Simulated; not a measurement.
# Where the states of glassy 89SiO₂-11BaO (mol %) lie

Glassy 89SiO₂-11BaO (mol %). The cell has 165 atoms. It was melted and quenched with a classical force field, then relaxed with the functional used here. Computed with RPBE (a plane-wave cutoff of 420 eV and the Γ point alone). The curves show what each element contributes.

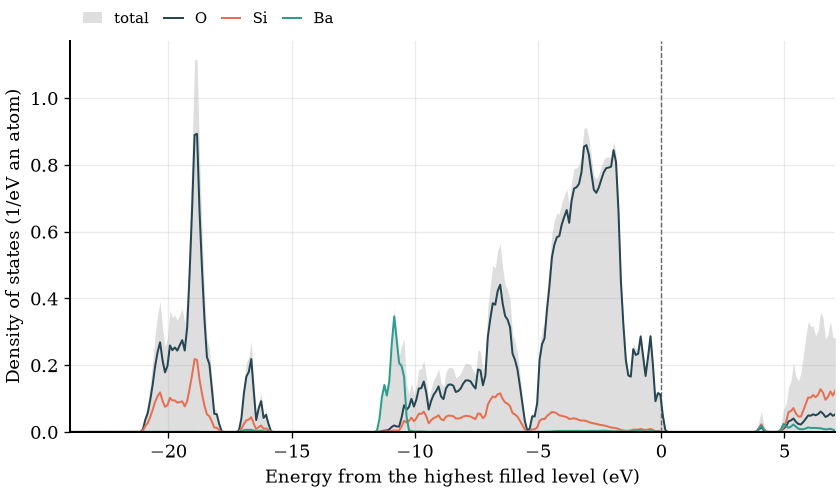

The gap between the highest filled and the lowest empty level is 4.1 eV. Only the Γ point was run; other k-points may narrow this a little. The uppermost 1.5 eV of filled states are almost all O p. The coloured curves come from projections on atomic orbitals, which miss part of the empty states. The lone peak at 4.1 eV is a single level: the Γ point catches only the bottom of that band, and more k-points would fill the empty stretch above it. Gaps from RPBE are as a rule too small. Another cell of the same composition would give somewhat different levels, above all at the edges of the gap, where single levels can stand apart from the rest.

Measured cost: 1.8 min on 4 threads of Arm Neoverse V1, shared host (SCF and DOS, RPBE, Ba2Si17O36, 165 atoms, k-mesh 1×1×1, cutoff 420 eV).
